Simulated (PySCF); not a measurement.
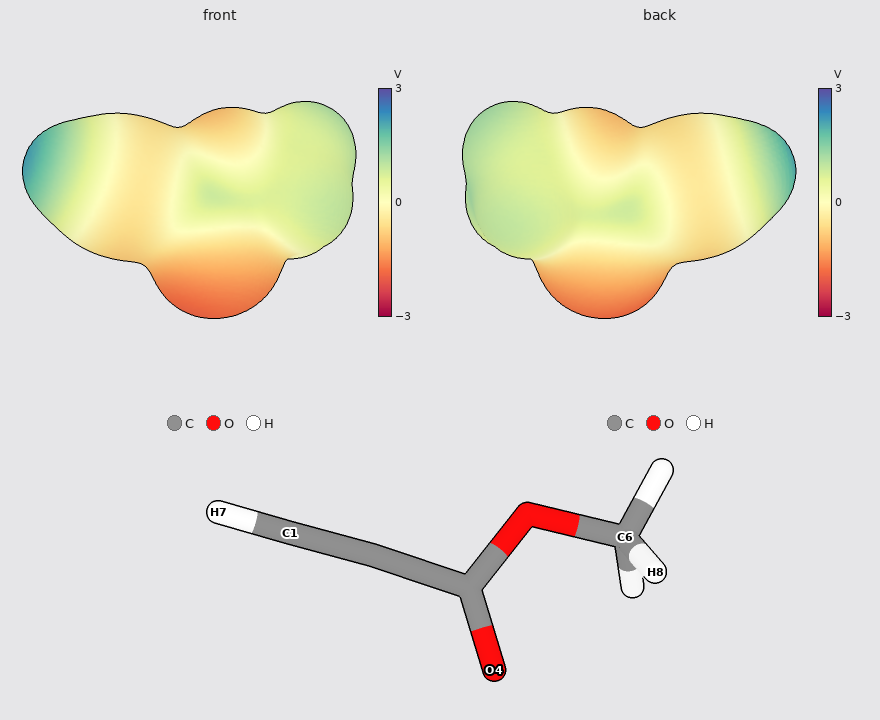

Figure. C4H4O2 (SMILES C#CC(=O)OC). The electrostatic potential painted on the density surface at 0.002 e/bohr³, seen from the front and from behind; red is negative and blue positive. The bare structure is drawn below in the same view.

Geometry: GFN2-xTB.

Computed with PySCF, B97-2/pcSseg-1, SCF density, in a chloroform solvent model, non-relativistic.

```xyz
10

C     2.9040    0.1665    0.4834
C     1.7329   -0.0913    0.4559
C     0.3427   -0.4829    0.4393
O    -0.0476   -1.6069    0.6157
O    -0.4456    0.5720    0.2020
C    -1.8386    0.3041    0.1624
H     3.9260    0.4095    0.5043
H    -2.0647   -0.4195   -0.6239
H    -2.3246    1.2544   -0.0420
H    -2.1756   -0.1011    1.1191
```

Q: Describe the electrostatic potential map.

A: The most negative region (about −1.9 V) lies over O4, the most positive (about +2.1 V) over H7. O4 is a likely acceptor of a hydrogen bond.

Q: What dipole moment does the calculation give?

A: Its dipole moment is 2.20 D.

Cost: the B97-2/pcSseg-1 NMR shielding run behind this (10 atoms in its input) took 9.4 s of wall time on one thread of Arm Neoverse V2, with a peak memory of 0.59 GiB. The host was shared with other jobs.
